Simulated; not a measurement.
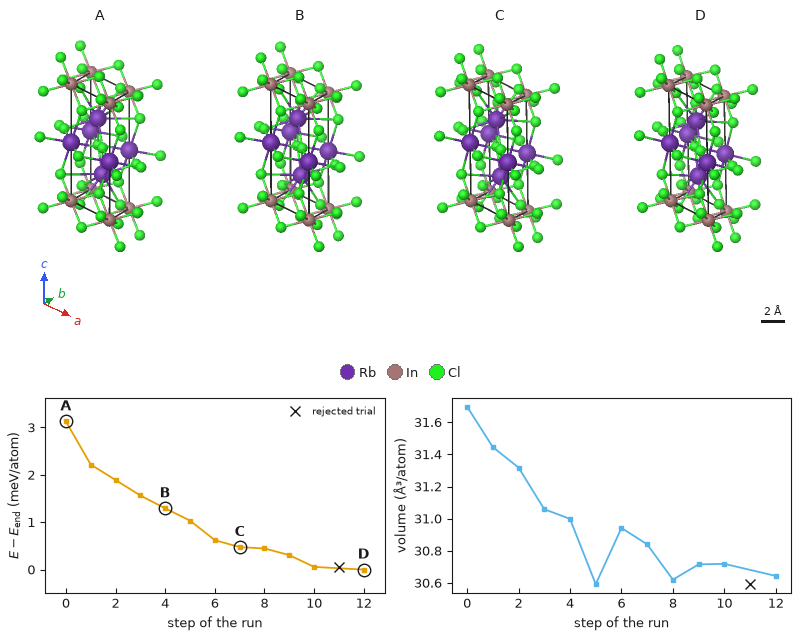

Frames of a relaxation of crystalline Rb$_{3}$InCl$_{6}$ (built on the Sm3AuO6-2 type type), marked on the history of the run. A ball-and-stick model of the cell of the calculation, seen slightly off an axis.

Method: DFT, r2SCAN+rVV10, plane waves, PAW. (plane-wave cutoff 500 eV; k-point mesh 6 × 4 × 4; occupations fermi dirac; smearing width 0.03 eV; no spin polarisation; cell and atoms relaxed; force threshold 0.01 eV/Å; at most 120 steps)

Question: Describe the path.

Answer: The run was cut off at its time limit before the relaxation converged, so the last structure is only a point on the way. The largest moves relative to the cell, 0.28 Å, are those of Cl atoms. By element the largest moves are Cl 0.28 Å, Rb 0.18 Å. In stays in place. Cell: a 4.094 → 4.040 Å (−1.3 %), b 8.200 → 8.305 Å (+1.3 %), c 10.464 → 10.351 Å (−1.1 %), α 89.5° → 93.0°, β 112.0° → 112.9°, γ 102.6° → 103.8°. Volume −3.3 %. Among the contacts that change: Cl–Rb 4.289 → 3.729 Å, Cl–Rb 3.954 → 3.691 Å, Cl–Rb 3.287 → 3.340 Å, Cl–Rb 3.454 → 3.496 Å. Among the angles between lasting bonds that change: Rb–Cl–In 128.5° → 138.8°, Cl–Rb–Cl 93.2° → 103.1°, Cl–Rb–Cl 86.8° → 76.9°. The space group stays P-1 (No. 2). The energy falls by 3.1 meV per atom in 11 accepted moves (12 points after the start). The largest force component goes from 0.1 to 0.035 eV/Å. Pressure: −0.06 GPa at the start and 0.05 GPa at the end. The line search rejected the trial step at point 11 of the run. The run took 7.6 min on 4 threads of Arm Neoverse V2 (shared host), peak memory 2.2 GiB. From step 0 to 4: Rb atoms move most (0.11 Å), volume −2.2 %, energy −1.8 meV per atom. From step 4 to 7: Cl atoms move most (0.13 Å), volume −0.5 %, energy −0.8 meV per atom. From step 7 to 12: Rb atoms move most (0.14 Å), volume −0.6 %, energy −0.5 meV per atom.

| step | E − E(0), meV/atom | largest force component, eV/Å | pressure, GPa | volume, Å³/atom | note |
| --- | --- | --- | --- | --- | --- |
| 0 | 0.00 | 0.1022 | -0.06 | 31.697 |  |
| 1 | -0.91 | 0.0924 | -0.16 | 31.445 |  |
| 2 | -1.24 | 0.0406 | -0.08 | 31.318 |  |
| 3 | -1.56 | 0.0245 | 0.05 | 31.059 |  |
| 4 | -1.83 | 0.0264 | 0.05 | 30.999 |  |
| 5 | -2.09 | 0.1060 | -0.04 | 30.592 |  |
| 6 | -2.51 | 0.0261 | -0.03 | 30.942 |  |
| 7 | -2.65 | 0.0069 | 0.00 | 30.840 |  |
| 8 | -2.68 | 0.0542 | -0.02 | 30.620 |  |
| 9 | -2.82 | 0.0160 | 0.00 | 30.715 |  |
| 10 | -3.07 | 0.0052 | -0.01 | 30.719 |  |
| 11 | -3.08 | 0.0147 | -0.02 | 30.591 | rejected |
| 12 | -3.13 | 0.0354 | 0.05 | 30.643 |  |
